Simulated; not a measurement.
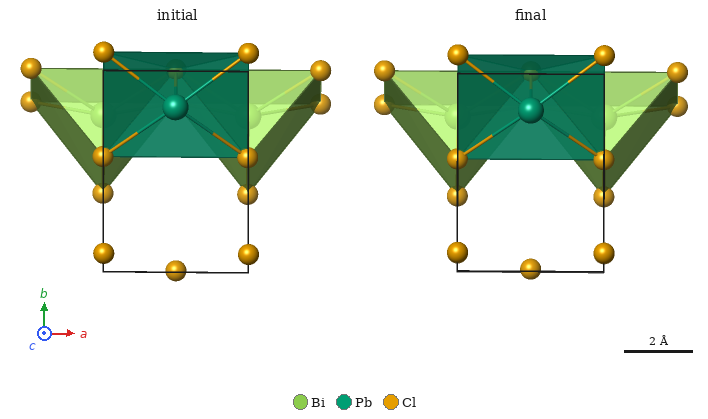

The structure of solid BiPbCl5 (a generated structure, set up in P1) before (left) and after (right) a relaxation, at one scale.

The picture is a polyhedral view of the cell of the calculation, seen along the c axis.

All numbers below come from DFT PBE, scalar-relativistic, plane waves, PAW. (plane-wave cutoff 420 eV; k-point mesh 6 × 4 × 4; occupations gaussian; smearing width 0.02 eV; no spin polarisation; cell relaxed at fixed volume; force threshold 0.01 eV/Å; at most 30 steps)

Q: What changed between the two?

A: After 5 accepted moves (7 points after the start) the energy has fallen by 3.2 meV per atom. Largest force component: 0.29 eV/Å at the start, 0.0067 eV/Å at the end. Pressure: 1.08 GPa at the start and 0.08 GPa at the end. The line search rejected the trial step at point 4 of the run. At 1 point the geometry stayed and the basis and grid were re-selected for the new cell (energy shift of less than 0.05 meV per atom at most each time). The atom that moves furthest relative to the cell is a Cl atom (0.046 Å roughly along −b). Largest moves by element: Cl 0.046 Å, Bi 0.035 Å, Pb 0.031 Å. The drawn cell changes at constant volume: a 4.309 → 4.360 Å (+1.2 %), b 5.996 → 5.882 Å (−1.9 %), c 9.034 → 9.101 Å (+0.7 %), α 92.6° → 92.4°, γ 90.5° → 90.2°. Among the contacts that change: Cl–Pb 2.750 → 2.792 Å, Bi–Cl 2.472 → 2.509 Å, Bi–Cl 2.793 → 2.823 Å, Bi–Cl 2.690 → 2.719 Å. The space group stays P1 (No. 1). The run took 90 s on 4 threads of Arm Neoverse V2 (shared host), peak memory 0.79 GiB.
